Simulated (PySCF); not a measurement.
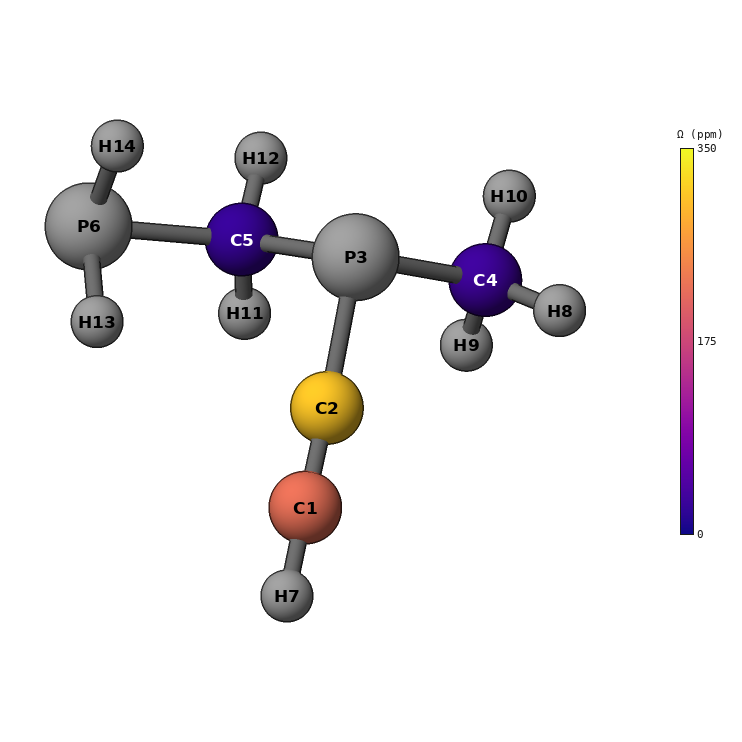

The C atoms are coloured by the span of their shielding tensor. Computed geometry: GFN2-xTB optimisation. No frequency run is at hand to confirm it as a minimum. Method: GIAO PBE0/pcSseg-1 NMR shielding, non-relativistic, gas phase (PySCF 2.14.0). Principal shieldings σ11 ≤ σ22 ≤ σ33, span Ω = σ33 − σ11, skew κ = 3(σiso − σ22)/Ω.

Question: Which C atom has the most anisotropic shielding?

Answer: C2, with a span of 308 ppm.

Give the shielding tensors of the C atoms.

```csv
atom,σ11,σ22,σ33,σiso,Ω,κ
C1,6.3,21.2,231.4,86.3,225.2,0.87
C2,−12.9,0.1,295.5,94.2,308.5,0.92
C4,152.2,160.5,185.8,166.2,33.6,0.50
C5,153.9,161.9,182.1,166.0,28.3,0.43
```

Shieldings and span in ppm.

The geometry is semi-empirical. Around P such bond lengths and angles can be off by a tenth of an ångström or more and by several degrees, and values that hang on the shape move with them.

The PBE0/pcSseg-1 NMR shielding run behind this (14 atoms in its input) took 48 s (wall time) on one thread (processor not recorded).
